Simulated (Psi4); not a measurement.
## How methods differ on C4H8 (2-butene)

The species is C4H8 (12 atoms), meant as a singlet with charge 0. As SMILES, `C/C=C/C`. Geometry: optimised at PBE0/def2-TZVP.

```xyz
12

C    -1.6171    0.8531    0.6286
C    -0.4072    0.4805   -0.1571
C     0.4456   -0.4841    0.1650
C     1.6555   -0.8566   -0.6206
H    -2.5273    0.7485    0.0293
H    -1.5744    1.8984    0.9512
H    -1.7226    0.2278    1.5175
H    -0.2221    1.0546   -1.0648
H     0.2605   -1.0582    1.0727
H     2.5658   -0.7511   -0.0215
H     1.6134   -1.9021   -0.9425
H     1.7606   -0.2319   -1.5100
```

Each level gives the HOMO–LUMO gap (eV). The values are calculated.

```tsv
level	kind	program	value (eV)	CPU time
PBE-D4/def2-TZVPP (density fitting)	GGA	Psi4	5.48	2.7 min
r2SCAN-D4/def2-TZVPP (density fitting)	meta-GGA	Psi4	5.91	6.8 min
B3LYP-D4/def2-TZVPP (density fitting)	global hybrid	Psi4	7.18	2.4 min
PBE0-D4/def2-TZVPP (density fitting)	global hybrid	Psi4	7.64	2.8 min
wB97M-V/def2-TZVPP (density fitting)	range-separated hybrid	Psi4	11.98	7.8 min
```

The values span 5.48 to 11.98 eV. Orbital gaps aren't excitation energies; they tend to grow with the share of exact exchange. CPU times are rough (shared hosts): they show what a rung costs within a factor of a few.

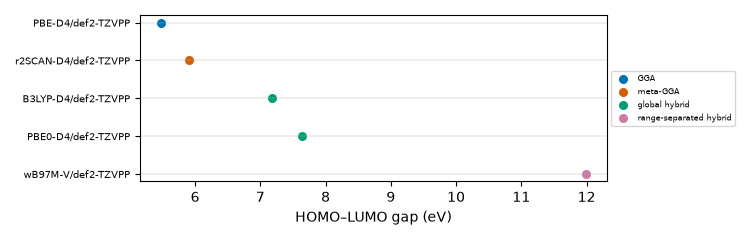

The values of the table, level by level.
